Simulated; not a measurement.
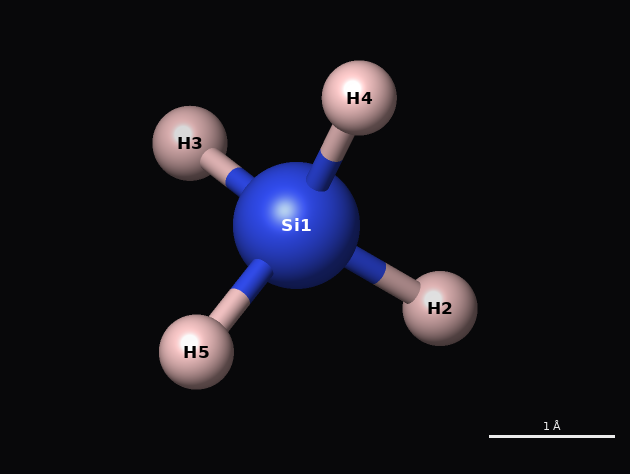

The atoms are numbered. The computed structure is the end point of a PBE0-D4/def2-TZVP optimisation. No frequency run is at hand to confirm it as a minimum.

Q: How are the neighbours of atom 1 arranged?

A: Si1 has 4 neighbours (H2 at 1.48, H3 at 1.48, H4 at 1.48, H5 at 1.48 Å); the arrangement is tetrahedral.

Timing: the PBE0-D4/def2-TZVP relaxation behind this (5 atoms in its input) took 1.6 s of wall time on 2 threads of Intel Xeon Platinum 8488C. The host was shared, and the program was a development build.
